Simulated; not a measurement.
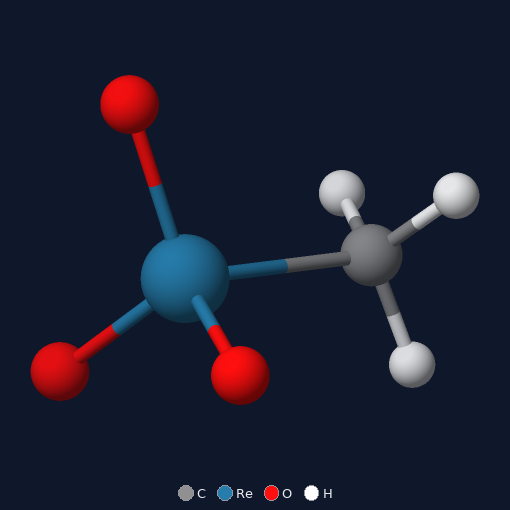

The species has charge +1 and is a spin doublet. Geometry: the geometry of the neutral molecule. Other spin states may lie lower. Properties computed with UKS r2SCAN-D4/def2-TZVPP, core potentials on Re.

Computed properties:

The species is CH₃O₃Re⁺.
- ⟨S²⟩ of the determinant: 0.782
- dispersion correction: −3.6 kJ/mol

Time and hardware: the r2SCAN-D4/def2-TZVPP run behind this (8 atoms in its input) took 70 s of wall time on 2 threads of AMD EPYC 7R13. The host was shared, and the program was a development build.
